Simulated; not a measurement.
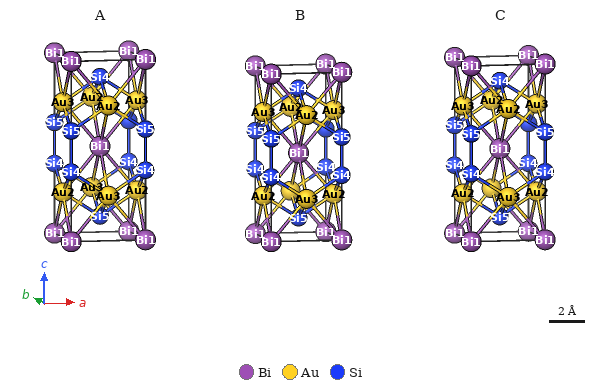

3 geometries from one relaxation of a crystal of Si$_{2}$BiAu$_{2}$ (a generated structure, set up in I4/mmm) (coarse preliminary run), in shuffled order. A ball-and-stick model of the conventional cell (2 times the calculation's cell), seen slightly off an axis. Lengths and directions refer to the drawn axes.

These are results of DFT PBE, scalar-relativistic, plane waves, PAW, not measurements. (plane-wave cutoff 420 eV; k-point mesh 6 × 6 × 6; occupations gaussian; smearing width 0.1 eV; no spin polarisation; cell and atoms relaxed; force threshold 0.05 eV/Å; at most 50 steps)

Question: Order the frames from highest to lowest energy.

Answer: B, C, A. They are steps 0, 1, 4, at +226 meV per atom, +11.2 meV per atom relative to the last. After 3 accepted moves (4 points after the start) the energy has fallen by 226 meV per atom. The largest force component goes from 0.12 to 0.0045 eV/Å. Pressure: 26.57 GPa at the start and −0.02 GPa at the end. The SCF was repeated once at an unchanged geometry on a basis and grid sized afresh for the cell, which shifted the energy by 1.3 meV per atom at most. The atoms keep their places relative to the cell (all moves are under 0.005 Å). Cell: a = b 4.160 → 4.379 Å (+5.3 %), c 9.708 → 10.444 Å (+7.6 %). Volume +19.2 %. Near-neighbour distances that change, for instance: Bi1–Au2 3.196 → 3.408 Å, Si4–Si5 2.211 → 2.379 Å, Au2–Si4 2.464 → 2.611 Å. The space group stays I4/mmm (No. 139).

Timing: the PBE cell relaxation behind this (5 atoms in its input) took 5 s of wall time on 8 threads of Arm Neoverse V1, with a peak memory of 0.62 GiB. Launch command: `dft run input.yaml --threads 8 --pin off --max-ram 14336MiB --backend cpu --events-out ev --progress --plain --runs-dir out`. The host was shared with other jobs. The program was a development build.
